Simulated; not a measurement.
**An Al vacancy in zincblende AlAs, 63 atoms, charge −3**

How high is the barrier for this jump? The start is relaxed, a band joins it to the far end, and PBEsol and HSE06 are the levels used.

All numbers are computed with an electronic-structure code (PAW, plane waves).

**1. The system as built**

63 atoms (31 Al, 32 As); a = 11.348 Å, b = 11.348 Å, c = 11.348 Å, α = 90.00°, β = 90.00°, γ = 90.00°. All atoms were shaken off their sites by about 0.02 Å along each axis. Defect site 1: (0.500, 0.500, 0.500).

The runs, in order: (2) PBEsol relaxation at the single k point (¼, ¼, ¼), on 1 × NVIDIA GB200 with 8 threads of Arm Neoverse-V2; (3) HSE06 single point at the single k point (¼, ¼, ¼), on 1 × NVIDIA GB200 with 8 threads of Arm Neoverse-V2; (4) PBEsol band at the single k point (¼, ¼, ¼), on 1 × NVIDIA GB200 with 8 threads of Arm Neoverse-V2; (5) HSE06 single point at the single k point (¼, ¼, ¼), on 1 × NVIDIA GB200 with 8 threads of Arm Neoverse-V2.

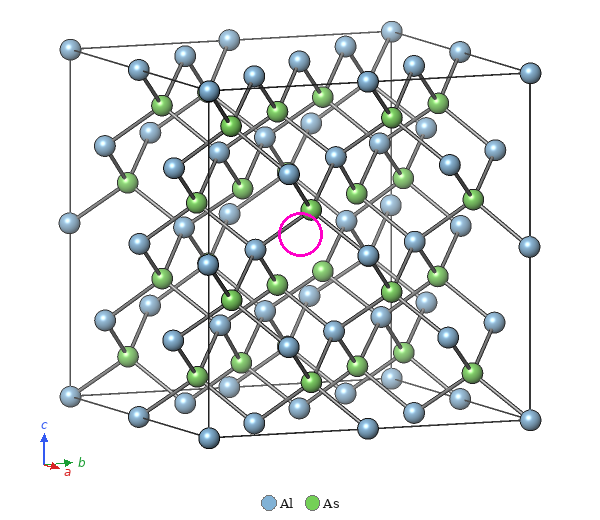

The starting cell, seen slightly off an axis (aluminium light blue, arsenic green). Rings mark the defect. Atoms on faces are repeated.

**2. Relaxing the atoms with PBEsol**

in.yaml

```yaml
crystal:
  lattice:
    - [11.348197, 0.000000, 0.000000]
    - [0.000000, 11.348197, 0.000000]
    - [0.000000, 0.000000, 11.348197]
  atoms:
    - { symbol: Al, position: [0.001336, 0.000798, 0.998824] }
    - { symbol: Al, position: [0.001273, 0.997691, 0.498574] }
    - { symbol: Al, position: [0.998850, 0.496112, 0.000377] }
    - { symbol: Al, position: [0.998174, 0.497334, 0.499079] }
    - { symbol: Al, position: [0.499737, 0.998312, 0.000247] }
    - { symbol: Al, position: [0.498560, 0.000698, 0.498745] }
    - { symbol: Al, position: [0.498555, 0.498587, 0.998838] }
    - { symbol: Al, position: [0.252362, 0.249349, 0.997196] }
    - { symbol: Al, position: [0.248054, 0.247648, 0.503416] }
    - { symbol: Al, position: [0.250254, 0.749439, 0.998940] }
    - { symbol: Al, position: [0.250635, 0.751962, 0.496395] }
    - { symbol: Al, position: [0.751535, 0.249093, 0.999055] }
    - { symbol: Al, position: [0.749002, 0.253864, 0.499113] }
    - { symbol: Al, position: [0.747287, 0.748143, 0.002679] }
    - { symbol: Al, position: [0.751799, 0.748264, 0.496860] }
    - { symbol: Al, position: [0.245142, 0.003363, 0.247609] }
    - { symbol: Al, position: [0.249372, 0.000787, 0.750834] }
    - { symbol: Al, position: [0.249810, 0.499188, 0.249538] }
    - { symbol: Al, position: [0.251833, 0.497792, 0.750736] }
    - { symbol: Al, position: [0.749364, 0.997630, 0.250402] }
    - { symbol: Al, position: [0.751531, 0.999251, 0.747319] }
    - { symbol: Al, position: [0.746658, 0.499403, 0.250860] }
    - { symbol: Al, position: [0.749553, 0.503797, 0.752946] }
    - { symbol: Al, position: [0.000634, 0.248742, 0.248349] }
    - { symbol: Al, position: [0.000423, 0.249699, 0.746577] }
    - { symbol: Al, position: [0.997396, 0.746308, 0.250057] }
    - { symbol: Al, position: [0.001249, 0.749885, 0.747556] }
    - { symbol: Al, position: [0.500565, 0.251575, 0.251279] }
    - { symbol: Al, position: [0.500677, 0.247679, 0.749666] }
    - { symbol: Al, position: [0.499247, 0.753211, 0.249214] }
    - { symbol: Al, position: [0.498108, 0.748907, 0.749624] }
    - { symbol: As, position: [0.126739, 0.125636, 0.122619] }
    - { symbol: As, position: [0.127512, 0.124310, 0.623883] }
    - { symbol: As, position: [0.124583, 0.623212, 0.126097] }
    - { symbol: As, position: [0.122596, 0.624017, 0.626747] }
    - { symbol: As, position: [0.626392, 0.125989, 0.124655] }
    - { symbol: As, position: [0.623770, 0.125126, 0.625436] }
    - { symbol: As, position: [0.626491, 0.624085, 0.129092] }
    - { symbol: As, position: [0.624426, 0.622793, 0.626087] }
    - { symbol: As, position: [0.374925, 0.371412, 0.121774] }
    - { symbol: As, position: [0.374447, 0.375234, 0.623799] }
    - { symbol: As, position: [0.375000, 0.876844, 0.125434] }
    - { symbol: As, position: [0.373458, 0.876021, 0.627174] }
    - { symbol: As, position: [0.876409, 0.373039, 0.125946] }
    - { symbol: As, position: [0.875722, 0.372648, 0.622491] }
    - { symbol: As, position: [0.875056, 0.874683, 0.126009] }
    - { symbol: As, position: [0.874638, 0.877597, 0.626127] }
    - { symbol: As, position: [0.371135, 0.126601, 0.376911] }
    - { symbol: As, position: [0.373984, 0.124683, 0.875740] }
    - { symbol: As, position: [0.376317, 0.624503, 0.372874] }
    - { symbol: As, position: [0.377042, 0.623857, 0.874925] }
    - { symbol: As, position: [0.876617, 0.124796, 0.375257] }
    - { symbol: As, position: [0.872865, 0.124317, 0.876513] }
    - { symbol: As, position: [0.875270, 0.623068, 0.373042] }
    - { symbol: As, position: [0.876545, 0.623477, 0.875325] }
    - { symbol: As, position: [0.125494, 0.375057, 0.378614] }
    - { symbol: As, position: [0.127562, 0.373939, 0.872086] }
    - { symbol: As, position: [0.126950, 0.874525, 0.373419] }
    - { symbol: As, position: [0.125548, 0.873492, 0.876579] }
    - { symbol: As, position: [0.626810, 0.374911, 0.376202] }
    - { symbol: As, position: [0.622777, 0.376759, 0.874880] }
    - { symbol: As, position: [0.625555, 0.874921, 0.374921] }
    - { symbol: As, position: [0.625942, 0.876110, 0.873473] }
  symmetry: { detect: false }
kpoints:
  mp_grid: { grid: [1, 1, 1], shift: [0.25, 0.25, 0.25] }
hamiltonian:
  xc: pbesol
total_charge: -3
scf:
  occupations: { method: fermi_dirac, width: 0.01 }
relax:
  f_tol: 0.03
  max_steps: 80
  escape_saddle: false
  adjacent_minimum: "off"
output:
  forces: true
  eigenvalues: true
  populations: true
  charged_corrections: { epsilon: 10.1 }
```

On the command line:

```
$ dft run in.yaml --threads 8 --pin off --max-ram 118750MiB --runs-dir r --events-out ev --progress --plain --backend cuda --devices 0, --max-vram 170GiB
```

Only the run's report was kept, not its log:

```csv
item,value
plane waves,28425
k points,1
bands,351
electrons,576
SCF iterations of the last step,6
free energy (eV),-170282.5727
E at zero smearing (eV),-170282.5727
Fermi energy (eV),7.104
largest force (eV/Å),0.022 on atom 39
monopole term (eV),1.604
```

Run time: 5.1 s. Hardware: 1 × NVIDIA GB200 with 8 threads of Arm Neoverse-V2, shared host; peak host memory 2 GiB.

Recorded steps of the relaxation:

```csv
accepted step,energy change (eV),largest force component (eV/Å),SCF cycles
1,0.000,1.062,7
2,-1.117,0.223,6
3,-1.226,0.075,6
4,-1.231,0.017,6
```

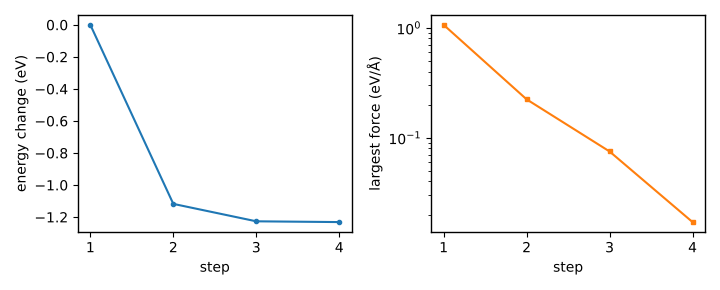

Energy and largest force component along the relaxation.

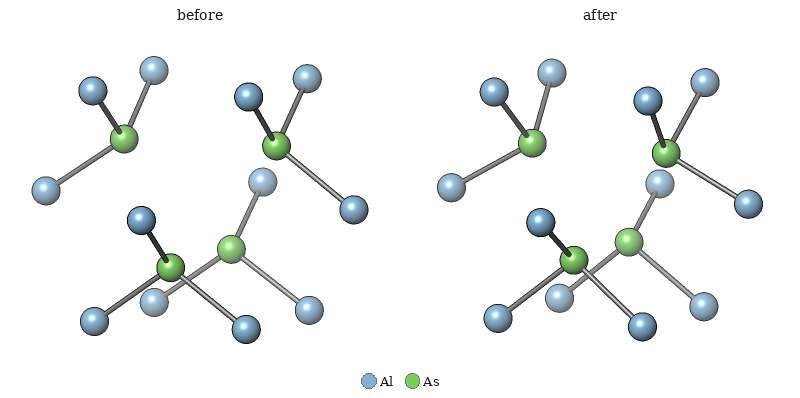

Close-up of the defect before (left) and after (right) the relaxation.

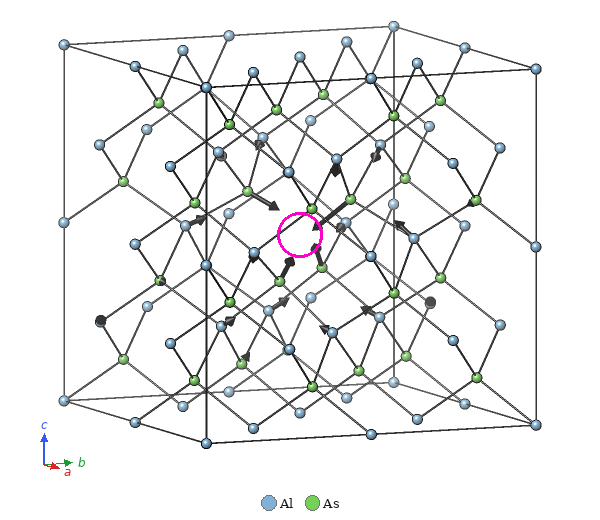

The relaxed cell; black arrows show the larger shifts of the atoms, drawn 5 times longer.

Neighbours of the vacant site, before and after:

```csv
atom,before (Å),after (Å),own shift (Å)
As39,2.446,2.106,0.341
As50,2.459,2.202,0.261
As41,2.451,2.206,0.249
As60,2.462,2.213,0.249
```

Top filled level 6.376 eV, lowest empty level 7.835 eV: 1.46 eV apart at the single k point (¼, ¼, ¼).

**3. HSE06 single point**

in.yaml

```yaml
crystal:
  lattice:
    - [11.348197, 0.000000, 0.000000]
    - [0.000000, 11.348197, 0.000000]
    - [0.000000, 0.000000, 11.348197]
  atoms:
    - { symbol: Al, position: [0.999992, 0.999635, 0.999888] }
    - { symbol: Al, position: [0.999683, 0.999053, 0.500387] }
    - { symbol: Al, position: [0.999812, 0.500028, 0.999413] }
    - { symbol: Al, position: [0.999802, 0.499406, 0.499769] }
    - { symbol: Al, position: [0.500978, 0.999156, 0.999340] }
    - { symbol: Al, position: [0.499894, 0.999464, 0.499746] }
    - { symbol: Al, position: [0.499897, 0.499430, 0.999719] }
    - { symbol: Al, position: [0.252085, 0.251522, 0.001304] }
    - { symbol: Al, position: [0.257459, 0.256943, 0.509257] }
    - { symbol: Al, position: [0.250945, 0.748650, 0.999381] }
    - { symbol: Al, position: [0.255356, 0.744117, 0.492121] }
    - { symbol: Al, position: [0.749108, 0.250486, 0.999398] }
    - { symbol: Al, position: [0.744678, 0.254964, 0.492375] }
    - { symbol: Al, position: [0.748453, 0.748038, 0.999044] }
    - { symbol: Al, position: [0.741297, 0.740916, 0.506571] }
    - { symbol: Al, position: [0.251778, 0.001380, 0.251568] }
    - { symbol: Al, position: [0.250998, 0.999051, 0.749107] }
    - { symbol: Al, position: [0.257464, 0.508995, 0.257492] }
    - { symbol: Al, position: [0.255307, 0.492205, 0.744213] }
    - { symbol: Al, position: [0.749090, 0.999206, 0.250880] }
    - { symbol: Al, position: [0.748343, 0.998897, 0.748160] }
    - { symbol: Al, position: [0.744305, 0.492349, 0.255033] }
    - { symbol: Al, position: [0.741478, 0.506479, 0.741561] }
    - { symbol: Al, position: [0.001563, 0.251691, 0.251772] }
    - { symbol: Al, position: [0.999454, 0.250379, 0.748854] }
    - { symbol: Al, position: [0.999371, 0.748577, 0.250612] }
    - { symbol: Al, position: [0.999397, 0.747983, 0.748096] }
    - { symbol: Al, position: [0.509138, 0.256976, 0.257280] }
    - { symbol: Al, position: [0.492580, 0.255127, 0.744151] }
    - { symbol: Al, position: [0.492298, 0.744314, 0.255162] }
    - { symbol: Al, position: [0.506553, 0.740899, 0.741033] }
    - { symbol: As, position: [0.125463, 0.125402, 0.125269] }
    - { symbol: As, position: [0.125546, 0.124985, 0.624314] }
    - { symbol: As, position: [0.125625, 0.623950, 0.125411] }
    - { symbol: As, position: [0.127192, 0.624300, 0.624243] }
    - { symbol: As, position: [0.624413, 0.125144, 0.125461] }
    - { symbol: As, position: [0.624674, 0.126802, 0.624354] }
    - { symbol: As, position: [0.624439, 0.624443, 0.126827] }
    - { symbol: As, position: [0.607439, 0.606780, 0.607228] }
    - { symbol: As, position: [0.376252, 0.376037, 0.128828] }
    - { symbol: As, position: [0.389038, 0.388710, 0.614400] }
    - { symbol: As, position: [0.375370, 0.875210, 0.124949] }
    - { symbol: As, position: [0.374974, 0.872366, 0.624315] }
    - { symbol: As, position: [0.875338, 0.375200, 0.125081] }
    - { symbol: As, position: [0.872695, 0.374761, 0.624618] }
    - { symbol: As, position: [0.874329, 0.874099, 0.124450] }
    - { symbol: As, position: [0.872966, 0.872515, 0.622805] }
    - { symbol: As, position: [0.376307, 0.128367, 0.376132] }
    - { symbol: As, position: [0.375724, 0.124870, 0.875202] }
    - { symbol: As, position: [0.389271, 0.614333, 0.388985] }
    - { symbol: As, position: [0.375000, 0.624131, 0.872590] }
    - { symbol: As, position: [0.875576, 0.124874, 0.375337] }
    - { symbol: As, position: [0.874391, 0.124176, 0.874201] }
    - { symbol: As, position: [0.872713, 0.624132, 0.374902] }
    - { symbol: As, position: [0.873258, 0.622718, 0.872946] }
    - { symbol: As, position: [0.128883, 0.375894, 0.376221] }
    - { symbol: As, position: [0.125294, 0.374922, 0.875091] }
    - { symbol: As, position: [0.125198, 0.874958, 0.375008] }
    - { symbol: As, position: [0.124595, 0.873983, 0.874295] }
    - { symbol: As, position: [0.614793, 0.388436, 0.388675] }
    - { symbol: As, position: [0.624630, 0.374610, 0.872692] }
    - { symbol: As, position: [0.624562, 0.872358, 0.374932] }
    - { symbol: As, position: [0.623047, 0.872394, 0.872589] }
  symmetry: { detect: false }
kpoints:
  mp_grid: { grid: [1, 1, 1], shift: [0.25, 0.25, 0.25] }
hamiltonian:
  xc: hse06
total_charge: -3
scf:
  occupations: { method: fermi_dirac, width: 0.01 }
output:
  forces: true
  eigenvalues: true
  populations: true
  charged_corrections: { epsilon: 10.1 }
  eigenstates: { kpoints: [[0.25, 0.25, 0.25]], e_range: [-6.0, 6.0], localisation: true }
```

On the command line:

```
$ dft run in.yaml --threads 8 --pin off --max-ram 118750MiB --runs-dir r --events-out ev --progress --plain --backend cuda --devices 0, --max-vram 170GiB
```

The log of this run was not kept. Its report gave:

```csv
item,value
plane waves,28425
k points,1
bands,351
electrons,576
SCF iterations,21
outer exchange loops,2
free energy (eV),-172121.1070
E at zero smearing (eV),-172121.1070
Fermi energy (eV),7.159
largest force (eV/Å),0.278 on atom 39
monopole term (eV),1.604
```

Wall time 21 s (1 × NVIDIA GB200 with 8 threads of Arm Neoverse-V2, shared host); peak host memory 4.3 GiB.

Top filled level 6.081 eV, lowest empty level 8.240 eV: 2.16 eV apart at the single k point (¼, ¼, ¼).

Frontier states and how far they spread:

```csv
level (eV),spin,filling,atoms sharing it,main element,its share,largest atom
-0.37,both,2.00,7.1,As,0.67,As39 (0.35)
-0.01,both,2.00,9.3,As,0.74,As50 (0.27)
0.00,both,2.00,9.1,As,0.74,As60 (0.27)
2.16,both,0.00,57.7,Al,0.62,–
2.16,both,0.00,57.7,Al,0.62,–
2.20,both,0.00,56.4,Al,0.62,–
2.68,both,0.00,58.6,Al,0.57,–
```

The largest force by HSE06 is 0.28 eV/Å, on As39: the geometry is not this level's minimum.

(Part 1 of 2 ends here.)
